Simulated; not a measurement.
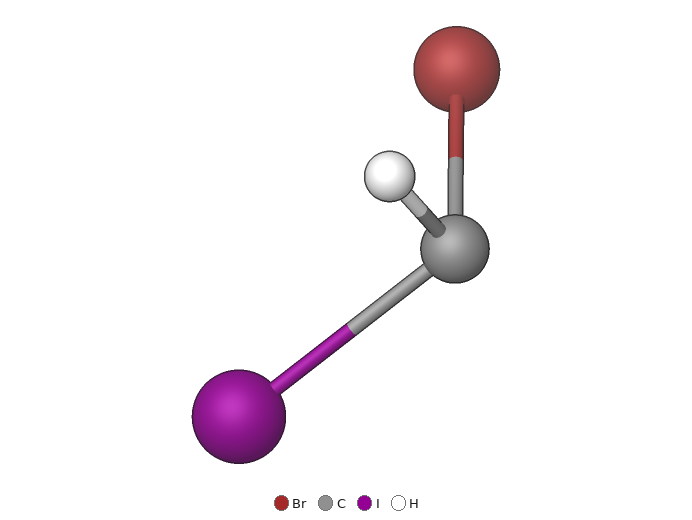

(Drawn from a calculation with the program.)

The picture shows a molecular structure as a ball-and-stick model.

Charge −1, singlet.

> Which formula does it have?

CHBrI(-), 4 atoms: 1 carbon, 1 hydrogen, 1 bromine and 1 iodine.

> How many sets of symmetry-equivalent atoms are there?

4: 1 Br, 1 C, 1 I, 1 H.

> Give a SMILES string for it.

Br[CH-]I

> What is the point group of this geometry?

C1.

Run time: the PBE0-D4/def2-TZVPD relaxation behind this (4 atoms in its input) took 38 s (wall time) on 2 threads of Arm Neoverse V1. The host was shared, so the time is rough. The program was a development build.
